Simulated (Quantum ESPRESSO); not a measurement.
# Band gap under strain: 1T-SbSI monolayer

Runs of 1T-SbSI monolayer, by PBE in Quantum ESPRESSO; each point is a run of its own. Spin–orbit coupling is left out.

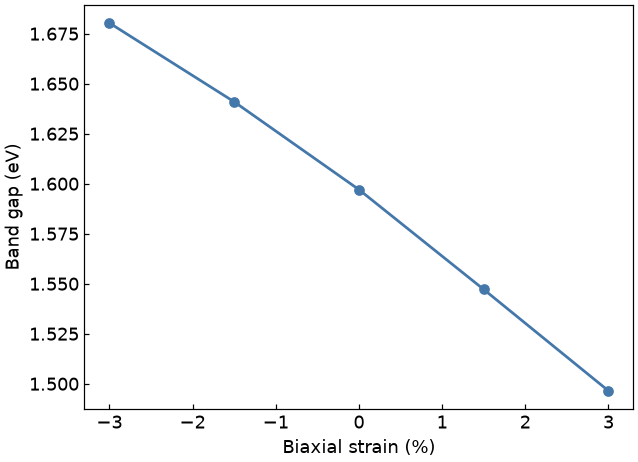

The gap is 1.60 eV in the starting cell, from which the strain counts, 1.68 eV at −3 % and 1.50 eV at +3 %. The gaps are taken between the mesh's k-points, so a finer mesh can make them a little smaller.

Values given without a source come from calculations.

Measured cost: 3.3 min on 4 MPI ranks of Arm Neoverse V2, shared host (Quantum ESPRESSO, whole script of 5 runs, PBE, SbSI, k-mesh 12×12×1, cutoff 40 Ry).

[This study's Quantum ESPRESSO runs used version 7.5.]
